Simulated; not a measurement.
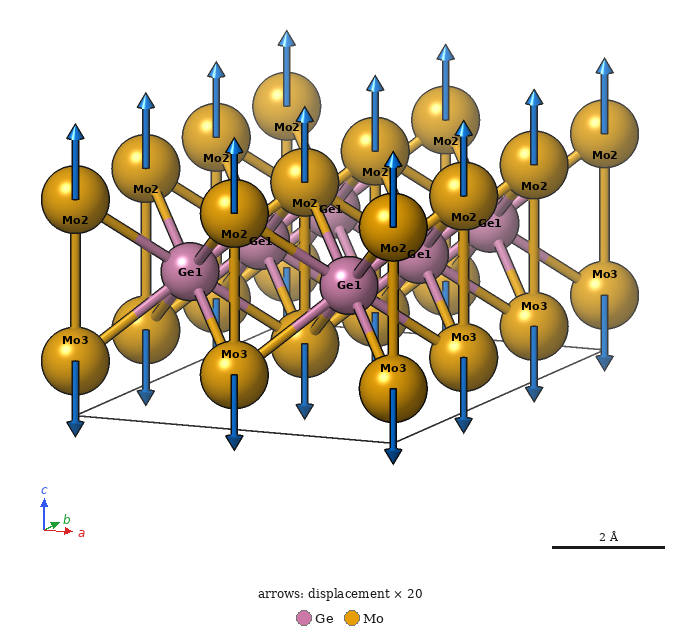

A relaxation of a free-standing layer of GeMo2 (a generated structure, set up in P4/mmm) (coarse preliminary run). The starting structure is drawn; blue arrows show the displacements (the part carried along by the change of the cell is left out), 20 times their true length.

Style: ball-and-stick. Shown: the 2 × 3 repeat of the cell, outlined in the plane, without the vacuum, slightly off an axis.

Theory: DFT PBE, scalar-relativistic, plane waves, PAW.

Input file:
```yaml
crystal:
  lattice:
    - [3.117399, 0.0, 0.0]
    - [0.0, 3.117399, 0.0]
    - [0.0, 0.0, 17.0]
  atoms:
    - { symbol: Ge, position: [0.5, 0.5, 0.5] }
    - { symbol: Mo, position: [0.0, 0.0, 0.58679759] }
    - { symbol: Mo, position: [0.0, 0.0, 0.41320241] }
  periodic: [true, true, false]
basis:
  ecutwfc: 420
kpoints:
  mp_grid: { grid: [6, 6, 1] }
hamiltonian:
  xc: pbe
scf:
  occupations: { method: gaussian, width: 0.1 }
  lower_state_search: "off"
output:
  forces: true
  stress: true
  eigenvalues: true
relax:
  adjacent_minimum: "off"
  f_tol: 0.04
  max_steps: 70
  cell: { stress_2d_tol: 0.16 }
```

Command:
```bash
dft run input.yaml --threads 1 --pin off --max-ram 2048MiB --backend cpu --events-out ev --progress --plain --runs-dir out
```

Describe the change and its energy.

Answer. After 3 accepted moves (5 points after the start) the energy has fallen by 0.401 eV per cell of the calculation. The largest force component goes from 0.88 to 0.013 eV/Å. The line search rejected the trial step at point 3 of the run, counted from 0. At 1 point the geometry stayed and the basis and grid were re-selected for the new cell (energy shift of 1.6 meV per cell of the calculation at most each time). The largest moves, 0.070 Å, are those of Mo2 and Mo3. Mo3 goes along the normal (−c). Ge stays in place. In the plane the drawn cell goes a 6.235 → 5.833 Å (−6.5 %), b 9.352 → 8.749 Å (−6.5 %). Some distances before and after: Mo2–Mo2 3.117 → 2.916 Å, Mo2–Mo3 2.951 → 3.092 Å, Ge1–Mo2 2.653 → 2.577 Å. Bond angles that change, for instance: Ge1–Mo2–Ge1 112.4° → 106.3°, Ge1–Mo2–Ge1 72.0° → 68.9°. The program noted that it reset the height of the cell. The run took 24 s on 1 thread of Intel(R) Xeon(R) 6975P-C (Granite Rapids), with other jobs on the host, peak memory 0.53 GiB.
